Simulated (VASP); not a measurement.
**1T-PbI2 monolayer and its bilayer**

Aim: relax 1T-PbI2 monolayer, place its levels against the vacuum, then find how two sheets stack and bind.

Calculated with VASP 6.6.1; PBE with D3(BJ); plane waves and PAW (Pb, I), in the first sound run; inputs show where later runs differ.

### 1. Starting point

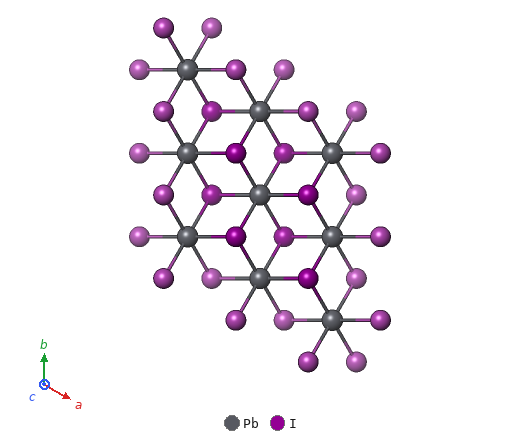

Start, viewed from above; lead dark grey, iodine purple. 2×2×1 cells are drawn. Some periodic images of atoms are drawn too.

The cell holds 3 atoms: 1 Pb and 2 I. Its edges and angles: a = 4.660 Å, b = 4.660 Å, c = 22.000 Å, α = 90.0°, β = 90.0°, γ = 120.0°. Vacuum lies along c.

### 2. Relaxing the monolayer

The sheet's cell relaxes in its plane with the atoms, while the vacuum is kept.

Input file INCAR:

```
SYSTEM = PbI2
PREC = Normal
ENCUT = 350
EDIFF = 1E-06
NELM = 120
ISMEAR = 0
SIGMA = 0.03
LREAL = .FALSE.
ALGO = Normal
GGA = PE
IVDW = 12
NBANDS = 15
LORBIT = 11
LWAVE = .FALSE.
LCHARG = .FALSE.
KPAR = 4
IBRION = 2
NSW = 50
ISIF = 3
EDIFFG = -0.015
POTIM = 0.4
IDIPOL = 3
LDIPOL = .TRUE.
DIPOL = 0.5 0.5 0.5
LATTICE_CONSTRAINTS = .TRUE. .TRUE. .FALSE.
```

Input file POSCAR:

```
PbI2
1.0
    4.6600000000      0.0000000000      0.0000000000
   -2.3300000000      4.0356783816      0.0000000000
    0.0000000000      0.0000000000     22.0000000000
Pb I
1 2
Direct
    0.0000000000      0.0000000000      0.5000000000
    0.3333333333      0.6666666667      0.4181818182
    0.6666666667      0.3333333333      0.5818181818
```

Input file KPOINTS:

```
Automatic mesh
0
Gamma
9 9 1
0 0 0
```

Potentials, in the order of the species: Pb and I (PBE family, release 64).

Launch:

```console
mpirun -np 4 vasp_std
```

The program printed:

```text
[banner, memory and clock lines left out]
running    4 mpi-ranks, on    1 nodes
 distrk:  each k-point on    1 cores,    4 groups
 distr:  one band on    1 cores,    1 groups

 POSCAR found type information on POSCAR PbI
 POSCAR found :  2 types and       3 ions
 LDA part: xc-table for (Slater+PW92), standard interpolation
 POSCAR, INCAR and KPOINTS ok, starting setup
 FFT: planning ... GRIDC
 FFT: planning ... GRID_SOFT
 FFT: planning ... GRID
 WAVECAR not read
 entering main loop
       N       E                     dE             d eps       ncg     rms          rms(c)
DAV:   1     0.109519618953E+03    0.10952E+03   -0.41013E+03   360   0.585E+02
DAV:   2     0.582719854044E+01   -0.10369E+03   -0.98731E+02   612   0.114E+02
DAV:   3    -0.841727791381E+01   -0.14244E+02   -0.14165E+02   416   0.533E+01
DAV:   4    -0.881265236639E+01   -0.39537E+00   -0.39508E+00   489   0.114E+01
DAV:   5    -0.882321512389E+01   -0.10563E-01   -0.10562E-01   529   0.209E+00    0.799E+00
DAV:   6    -0.862636138600E+01    0.19685E+00   -0.22586E-01   514   0.255E+00    0.517E+00
DAV:   7    -0.863486591123E+01   -0.85045E-02   -0.27062E-01   437   0.248E+00    0.127E+00
DAV:   8    -0.862337830795E+01    0.11488E-01   -0.33647E-02   416   0.103E+00    0.121E+00
DAV:   9    -0.862293393047E+01    0.44438E-03   -0.36344E-03   500   0.289E-01    0.402E-01
DAV:  10    -0.862144255289E+01    0.14914E-02   -0.32231E-03   479   0.292E-01    0.861E-02
DAV:  11    -0.862159051221E+01   -0.14796E-03   -0.56414E-04   479   0.118E-01    0.222E-01
DAV:  12    -0.862161043391E+01   -0.19922E-04   -0.88251E-06   525   0.194E-02    0.127E-01
DAV:  13    -0.862168311785E+01   -0.72684E-04   -0.18303E-05   451   0.221E-02    0.327E-02
DAV:  14    -0.862169936533E+01   -0.16247E-04   -0.29567E-06   500   0.101E-02    0.178E-02
DAV:  15    -0.862176787592E+01   -0.68511E-04   -0.67145E-06   430   0.109E-02    0.279E-02
DAV:  16    -0.862179141709E+01   -0.23541E-04   -0.14395E-06   440   0.458E-03    0.235E-02
DAV:  17    -0.862180611773E+01   -0.14701E-04   -0.10219E-06   402   0.386E-03    0.704E-03
DAV:  18    -0.862181554522E+01   -0.94275E-05   -0.55047E-07   371   0.264E-03    0.178E-03
DAV:  19    -0.862181845219E+01   -0.29070E-05   -0.11493E-07   355   0.124E-03    0.286E-03
DAV:  20    -0.862181971406E+01   -0.12619E-05   -0.38928E-08   320   0.824E-04    0.131E-03
DAV:  21    -0.862182004320E+01   -0.32914E-06   -0.10719E-08   369   0.397E-04
   1 F= -.92527719E+01 E0= -.92527719E+01  d E =-.925277E+01
 curvature:   0.00 expect dE= 0.000E+00 dE for cont linesearch  0.000E+00
 trial: gam= 0.00000 g(F)=  0.118E-02 g(S)=  0.123E-02 ort = 0.000E+00 (trialstep = 0.100E+01)
 search vector abs. value=  0.241E-02
 bond charge predicted
       N       E                     dE             d eps       ncg     rms          rms(c)
DAV:   1    -0.862297532316E+01   -0.11556E-02   -0.84849E-02   360   0.134E+00    0.260E-01
DAV:   2    -0.862103679917E+01    0.19385E-02   -0.39623E-03   458   0.358E-01    0.117E-01
DAV:   3    -0.862062531374E+01    0.41149E-03   -0.95408E-04   430   0.141E-01    0.517E-02
DAV:   4    -0.862057306919E+01    0.52245E-04   -0.57463E-05   525   0.415E-02    0.554E-02
DAV:   5    -0.862054596173E+01    0.27107E-04   -0.38049E-05   451   0.281E-02    0.263E-02
DAV:   6    -0.862054442223E+01    0.15395E-05   -0.49226E-06   472   0.109E-02    0.227E-02
DAV:   7    -0.862054494328E+01   -0.52105E-06   -0.10455E-06   334   0.636E-03
   2 F= -.92550025E+01 E0= -.92550025E+01  d E =-.223061E-02
[... from here on, the cycles between the ionic steps are left out ...]
   3 F= -.92594095E+01 E0= -.92594095E+01  d E =-.663760E-02
   4 F= -.92574580E+01 E0= -.92574580E+01  d E =-.468618E-02
   5 F= -.92604041E+01 E0= -.92604041E+01  d E =-.763229E-02
   6 F= -.92618747E+01 E0= -.92618747E+01  d E =-.147053E-02
   7 F= -.92656803E+01 E0= -.92656803E+01  d E =-.527616E-02
   8 F= -.92705806E+01 E0= -.92705806E+01  d E =-.101764E-01
   9 F= -.92695478E+01 E0= -.92695478E+01  d E =-.914367E-02
 curvature:   4.42 expect dE= 0.321E-02 dE for cont linesearch  0.166E-02
 ZBRENT: bracketing found
 ZBRENT: interpolating
 opt :   4.0896  next Energy=    -9.271912 (dE=-0.115E-01)
 bond charge predicted
       N       E                     dE             d eps       ncg     rms          rms(c)
DAV:   1    -0.861505356383E+01   -0.28372E-02   -0.18765E+00   360   0.646E+00    0.496E-01
DAV:   2    -0.861769977294E+01   -0.26462E-02   -0.70790E-02   374   0.152E+00    0.349E-01
DAV:   3    -0.861674431760E+01    0.95546E-03   -0.17141E-03   486   0.258E-01    0.227E-01
DAV:   4    -0.861601597382E+01    0.72834E-03   -0.87834E-04   451   0.136E-01    0.790E-02
DAV:   5    -0.861589271672E+01    0.12326E-03   -0.25262E-04   472   0.746E-02    0.544E-02
DAV:   6    -0.861589870124E+01   -0.59845E-05   -0.19109E-05   540   0.249E-02    0.190E-02
DAV:   7    -0.861589010587E+01    0.85954E-05   -0.38345E-05   444   0.283E-02    0.612E-03
DAV:   8    -0.861589035640E+01   -0.25053E-06   -0.17683E-06   423   0.782E-03
  10 F= -.92719456E+01 E0= -.92719456E+01  d E =-.115414E-01
 curvature:  -3.54 expect dE=-0.847E-04 dE for cont linesearch -0.687E-06
 trial: gam=-0.05337 g(F)=  0.212E-05 g(S)=  0.218E-04 ort = 0.595E-04 (trialstep = 0.103E+01)
 search vector abs. value=  0.696E-04
 reached required accuracy - stopping structural energy minimisation
```

Run time: 54 s. Hardware: 4 MPI ranks of Intel Xeon 6975P-C (Granite Rapids), shared host; peak memory 1.1 GiB; 3.2 min of CPU time.

Lines that name or quote the potential files are left out of all logs, and their timing lines are given in words.

From OUTCAR (step 2):

```text
ion  position               nearest neighbor table
   1  0.000  0.000  0.500-   2 3.24   3 3.24   2 3.24   3 3.24   3 3.24   2 3.24
   2  0.333  0.667  0.418-   1 3.24   1 3.24   1 3.24
   3  0.667  0.333  0.582-   1 3.24   1 3.24   1 3.24

  LATTYP: Found a hexagonal cell.
 ALAT       =     4.6600000000
 C/A-ratio  =     4.7210300429

 Subroutine GETGRP returns: Found 12 space group operations
 (whereof 12 operations were pure point group operations)

The static configuration has the point symmetry D_3d.

 Found     12 irreducible k-points:

   k-points           NKPTS =     12   k-points in BZ     NKDIM =     12   number of bands    NBANDS=     15

   dimension x,y,z NGX =    24 NGY =   24 NGZ =  108
   dimension x,y,z NGXF=    48 NGYF=   48 NGZF=  216

   ENCUT  =  350.0 eV  25.72 Ry    5.07 a.u.   7.11  7.11 33.56*2*pi/ulx,y,z

   NELECT =      18.0000    total number of electrons

 k-points in reciprocal lattice and weights: Automatic mesh
   0.00000000  0.00000000  0.00000000       0.012
   0.11111111 -0.00000000  0.00000000       0.074
   0.22222222 -0.00000000  0.00000000       0.074
   0.33333333 -0.00000000  0.00000000       0.074
   0.44444444 -0.00000000  0.00000000       0.074
   0.11111111  0.11111111  0.00000000       0.074
   0.22222222  0.11111111  0.00000000       0.148
   0.33333333  0.11111111  0.00000000       0.148
   0.44444444  0.11111111  0.00000000       0.074
   0.22222222  0.22222222  0.00000000       0.074
   0.33333333  0.22222222  0.00000000       0.148
   0.33333333  0.33333333  0.00000000       0.025

 Edisp (eV)   -0.65733

 dipolmoment           0.000000      0.000000      0.000000 electrons x Angstroem

 average (electrostatic) potential at core
       1 -50.5118       2 -98.3662       3 -98.3662

 E-fermi :  -3.4930

 k-point     1 :       0.0000    0.0000    0.0000
  band No.  band energies     occupation
    ...
      5      -4.4528      2.00000
      6      -4.4528      2.00000
      7      -4.2239      2.00000
      8      -4.2239      2.00000
      9      -4.0591      2.00000
     10      -1.1019      0.00000
     11      -0.1806      0.00000
     12      -0.1806      0.00000
     13       1.9951      0.00000
     14       2.2303      0.00000
    ...

 k-point     2 :       0.1111   -0.0000    0.0000
  band No.  band energies     occupation
    ...
      5      -4.8464      2.00000
      6      -4.6117      2.00000
      7      -4.5186      2.00000
      8      -4.2048      2.00000
      9      -3.7640      2.00000
     10      -0.7643      0.00000
     11      -0.2452      0.00000
     12      -0.0693      0.00000
     13       2.2257      0.00000
     14       2.2903      0.00000
    ...

 k-point     3 :       0.2222   -0.0000    0.0000
  band No.  band energies     occupation
    ...
      5      -5.1171      2.00000
      6      -4.9004      2.00000
      7      -4.6894      2.00000
      8      -4.2429      2.00000
      9      -3.7653      2.00000
     10      -0.5722      0.00000
     11       0.1522      0.00000
     12       0.1987      0.00000
     13       2.3946      0.00000
     14       2.6399      0.00000
    ...

 Edisp (eV)   -0.65606

  Total       0.02912     0.02912    -0.00036     0.00000     0.00000    -0.00000
  in kB       0.11907     0.11907    -0.00145     0.00000     0.00000    -0.00000
  external pressure =        0.08 kB  Pullay stress =        0.00 kB

  energy-cutoff  :      350.00
  volume of cell :      391.89
      direct lattice vectors                 reciprocal lattice vectors
     4.535316754 -0.000000000  0.000000000     0.220491766  0.127300980  0.000000000
    -2.267658377  3.927699524  0.000000000     0.000000000  0.254601961  0.000000000
     0.000000000  0.000000000 22.000000000     0.000000000  0.000000000  0.045454545

 POSITION                                       TOTAL-FORCE (eV/Angst)
 -----------------------------------------------------------------------------------
      0.00000      0.00000     11.00000         0.000000      0.000000      0.000000
     -0.00000      2.61847      9.09507         0.000000      0.000000     -0.005240
      2.26766      1.30923     12.90493        -0.000000      0.000000      0.005240
 -----------------------------------------------------------------------------------
    total drift:                                0.000000      0.000000      0.000000

  FREE ENERGIE OF THE ION-ELECTRON SYSTEM (eV)
  ---------------------------------------------------
  free  energy   TOTEN  =        -9.2719455540 eV

  energy  without entropy=       -9.2719455540  energy(sigma->0) =       -9.27194555

 reached required accuracy - stopping structural energy minimisation

 vacuum level on the upper side and lower side of the slab         2.617         2.617

 total charge
# of ion       s       p       d       tot
------------------------------------------
    1        1.821   0.896   0.105   2.823
    2        1.513   2.770   0.010   4.293
    3        1.513   2.770   0.010   4.293
--------------------------------------------------
tot          4.847   6.437   0.125  11.409

[... 3 further parts left out ...]
```

CONTCAR:

```
PbI2
   1.00000000000000
     4.5353167544424995   -0.0000000000000000    0.0000000000000000
    -2.2676583772212497    3.9276995235237906    0.0000000000000000
     0.0000000000000000    0.0000000000000000   22.0000000000000000
  Pb              I
     1     2
Direct
     0.0000000000000000    0.0000000000000000    0.5000000000000000
     0.3333333332999970    0.6666666667000030    0.4134121225402260
     0.6666666667000030    0.3333333332999970    0.5865878774597739
```

The gap is read on the k-mesh alone, so it is an upper bound where the band edges lie off the mesh. The data set Pb keeps the semicore shell frozen, which is cheaper and a little less accurate. The run keeps the 12 symmetry operations of its start, so it cannot find a distortion of lower symmetry.

Step by step:

```tsv
step	energy less that of the first step (eV)	largest force (eV/Å)	pressure (GPa)	volume (Å³)
1	0.0000	0.1238	0.00	413.74
2	-0.0022	0.1350	0.03	411.41
3	-0.0066	0.1673	0.11	404.48
4	-0.0047	0.2358	0.30	390.79
5	-0.0076	0.1926	0.18	399.30
6	-0.0091	0.1803	0.16	398.81
7	-0.0129	0.1425	0.13	397.33
8	-0.0178	0.0679	0.07	394.39
9	-0.0168	0.0824	-0.07	388.52
10	-0.0192	0.0052	0.01	391.89
```

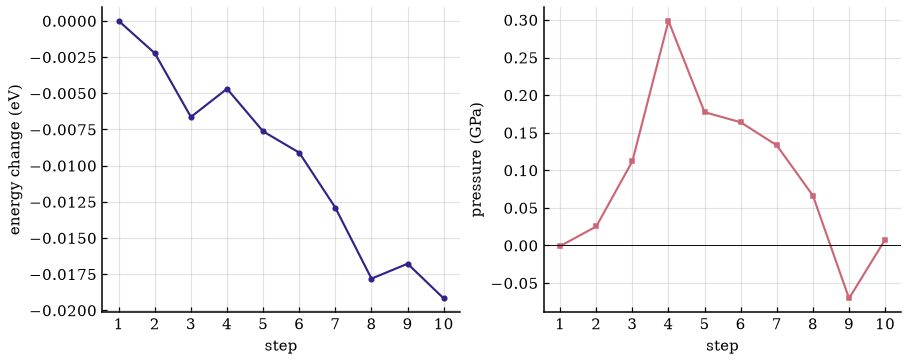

Energy and pressure along the relaxation.

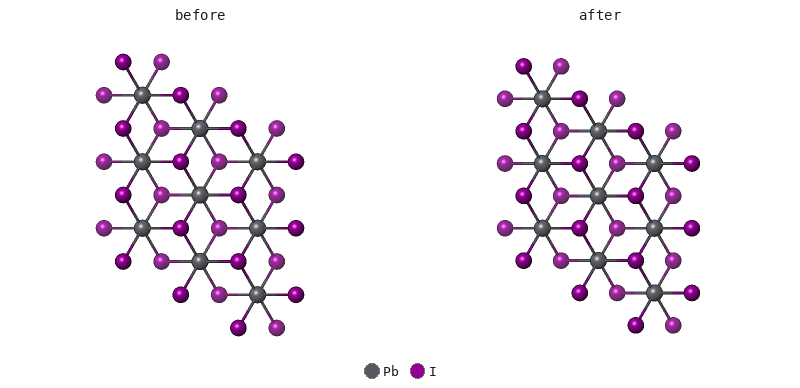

The structure before and after the relaxation, drawn at the same scale.

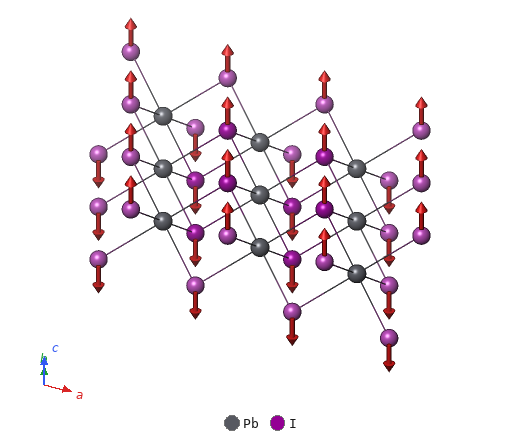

Displacements in the relaxation, exaggerated, measured against the changing cell; the longest in the cell stands for 0.10 Å. 2×2×1 cells are drawn. Some periodic images of atoms are drawn too.

```tsv
cell as run	before	after	change
a (Å)	4.660	4.535	-2.7 %
b (Å)	4.660	4.535	-2.7 %
```

The atoms that moved most (Å, along periodic axes as changes of fractional coordinates times the final cell, across vacuum about the mean position):

```tsv
atom	dx	dy	dz	length
I2	0.000	0.000	-0.105	0.105
I3	0.000	0.000	0.105	0.105
```

The relaxed structure:

```xyz
3
Lattice="4.5353 0.0000 0.0000 -2.2677 3.9277 0.0000 0.0000 0.0000 22.0000" Properties=species:S:1:pos:R:3
Pb    0.0000    0.0000   11.0000
I     0.0000    2.6185    9.0951
I     2.2677    1.3092   12.9049
```

This step gave:

| Item | Value |
| --- | --- |
| electronic cycles | 101 |
| electrons | 18 |
| free energy (TOTEN) | -9.272 eV |
| Fermi energy | -3.493 eV |
| metallic | no |
| dipole moment | 0, 0, 0 e·Å |
| gap on the k-mesh | 2.584 eV |
| least direct gap on the k-mesh | 2.957 eV |

The run ended after 10 ionic steps, 0.019 eV below its first step, once forces and stress met EDIFFG = -0.015.

### 3. A second relaxation

The plane waves were chosen for the start cell, so the relaxation is repeated from its end.

Changes to INCAR since step 2:

```diff
@@ -17,3 +17,3 @@
 IBRION = 2
-NSW = 50
+NSW = 30
 ISIF = 3
```

Input file POSCAR:

```
PbI2
1.0
    4.5353167544      0.0000000000      0.0000000000
   -2.2676583772      3.9276995235      0.0000000000
    0.0000000000      0.0000000000     22.0000000000
Pb I
1 2
Direct
    0.0000000000      0.0000000000      0.5000000000
    0.3333333333      0.6666666667      0.4134121225
    0.6666666667      0.3333333333      0.5865878775
```

KPOINTS is that of step 2.

Launch:

```console
mpirun -np 4 vasp_std
```

The program printed:

```text
[... set-up lines as in an earlier step ...]
 entering main loop
       N       E                     dE             d eps       ncg     rms          rms(c)
DAV:   1     0.111905274110E+03    0.11191E+03   -0.42424E+03   360   0.595E+02
DAV:   2     0.599956526796E+01   -0.10591E+03   -0.10172E+03   585   0.117E+02
DAV:   3    -0.837271991269E+01   -0.14372E+02   -0.14294E+02   430   0.532E+01
DAV:   4    -0.880101375230E+01   -0.42829E+00   -0.42794E+00   503   0.117E+01
DAV:   5    -0.881078477699E+01   -0.97710E-02   -0.97709E-02   537   0.199E+00    0.806E+00
DAV:   6    -0.861796593696E+01    0.19282E+00   -0.22242E-01   507   0.256E+00    0.522E+00
DAV:   7    -0.862797248632E+01   -0.10007E-01   -0.25982E-01   430   0.243E+00    0.127E+00
DAV:   8    -0.861674853085E+01    0.11224E-01   -0.32197E-02   437   0.102E+00    0.118E+00
DAV:   9    -0.861609757975E+01    0.65095E-03   -0.41311E-03   507   0.300E-01    0.362E-01
DAV:  10    -0.861499417887E+01    0.11034E-02   -0.24926E-03   493   0.259E-01    0.846E-02
DAV:  11    -0.861510815813E+01   -0.11398E-03   -0.46374E-04   486   0.108E-01    0.173E-01
DAV:  12    -0.861511641039E+01   -0.82523E-05   -0.75628E-06   508   0.176E-02    0.102E-01
DAV:  13    -0.861515483621E+01   -0.38426E-04   -0.81795E-06   472   0.148E-02    0.333E-02
DAV:  14    -0.861518166059E+01   -0.26824E-04   -0.27698E-06   434   0.963E-03    0.951E-03
DAV:  15    -0.861520946729E+01   -0.27807E-04   -0.11838E-06   388   0.538E-03    0.189E-02
DAV:  16    -0.861524227536E+01   -0.32808E-04   -0.17651E-06   406   0.493E-03    0.191E-02
DAV:  17    -0.861525292587E+01   -0.10651E-04   -0.45137E-07   376   0.282E-03    0.447E-03
DAV:  18    -0.861526365595E+01   -0.10730E-04   -0.48486E-07   364   0.235E-03    0.428E-03
DAV:  19    -0.861526747433E+01   -0.38184E-05   -0.11875E-07   355   0.115E-03    0.320E-03
DAV:  20    -0.861526811591E+01   -0.64158E-06   -0.15176E-08   348   0.524E-04
   1 F= -.92713233E+01 E0= -.92713233E+01  d E =-.927132E+01
 curvature:   0.00 expect dE= 0.000E+00 dE for cont linesearch  0.000E+00
 trial: gam= 0.00000 g(F)=  0.210E-05 g(S)=  0.206E-04 ort = 0.000E+00 (trialstep = 0.100E+01)
 search vector abs. value=  0.227E-04
 reached required accuracy - stopping structural energy minimisation
```

Elapsed: 9.8 s, on 4 MPI ranks; peak memory 1 GiB; 33 s of CPU time.

Parts of OUTCAR (step 3):

```text
  LATTYP: Found a hexagonal cell.
 ALAT       =     4.5353167544
 C/A-ratio  =     4.8508188493

The static configuration has the point symmetry D_3d.

 Found     12 irreducible k-points:

   ENCUT  =  350.0 eV  25.72 Ry    5.07 a.u.   6.92  6.92 33.56*2*pi/ulx,y,z

   NELECT =      18.0000    total number of electrons

 E-fermi :  -3.4948

 k-point     1 :       0.0000    0.0000    0.0000
  band No.  band energies     occupation
    ...
      5      -4.4542      2.00000
      6      -4.4542      2.00000
      7      -4.2252      2.00000
      8      -4.2252      2.00000
      9      -4.0605      2.00000
     10      -1.1032      0.00000
     11      -0.1821      0.00000
     12      -0.1821      0.00000
     13       1.9890      0.00000
     14       2.2250      0.00000
    ...

 k-point     2 :       0.1111    0.0000    0.0000
  band No.  band energies     occupation
    ...
      5      -4.8478      2.00000
      6      -4.6131      2.00000
      7      -4.5200      2.00000
      8      -4.2061      2.00000
      9      -3.7654      2.00000
     10      -0.7656      0.00000
     11      -0.2467      0.00000
     12      -0.0708      0.00000
     13       2.2179      0.00000
     14       2.2849      0.00000
    ...

 Edisp (eV)   -0.65606

  Total       0.02830     0.02830     0.00207     0.00000     0.00000    -0.00000
  in kB       0.11570     0.11570     0.00847     0.00000     0.00000    -0.00000
  external pressure =        0.08 kB  Pullay stress =        0.00 kB

  energy-cutoff  :      350.00
  volume of cell :      391.89
      direct lattice vectors                 reciprocal lattice vectors
     4.535316754  0.000000000  0.000000000     0.220491766  0.127300980  0.000000000
    -2.267658377  3.927699523  0.000000000     0.000000000  0.254601961  0.000000000
     0.000000000  0.000000000 22.000000000     0.000000000  0.000000000  0.045454545

 POSITION                                       TOTAL-FORCE (eV/Angst)
 -----------------------------------------------------------------------------------
      0.00000      0.00000     11.00000         0.000000      0.000000     -0.000000
     -0.00000      2.61847      9.09507         0.000000     -0.000000     -0.005210
      2.26766      1.30923     12.90493        -0.000000      0.000000      0.005210
 -----------------------------------------------------------------------------------
    total drift:                                0.000000     -0.000000      0.000000

  FREE ENERGIE OF THE ION-ELECTRON SYSTEM (eV)
  ---------------------------------------------------
  free  energy   TOTEN  =        -9.2713233134 eV

  energy  without entropy=       -9.2713233134  energy(sigma->0) =       -9.27132331

 vacuum level on the upper side and lower side of the slab         2.518         2.518

[... 6 parts as in an earlier step ...]

[... 7 further parts left out ...]
```

Little changed from the start: no atom moved by 0.005 Å and no cell edge by 0.1 %.

Numbers from this step:

```
electronic cycles   : 20
free energy (TOTEN) : -9.271 eV
Fermi energy        : -3.495 eV
```

The start already met the threshold, so nothing moved.

[end of part 1 of 5]

[Lines on the potential files, build, host, timing and source positions are cut from VASP's logs without a mark.]

[Logs are printed without paths, hosts, clocks, repeated set-up lines and the standing remarks that a program may print on its own settings, such as how far it seeks lower states.]

[Hosts, paths, dates, database ids (printed as entryN), source tags and the programs' standing remarks are cut or masked in the printed files.]

[Runs that stopped without an error message from VASP are left out.]

[In band tables of VASP the shares of atoms and orbitals are scaled to a sum of 1 inside the atoms' spheres.]
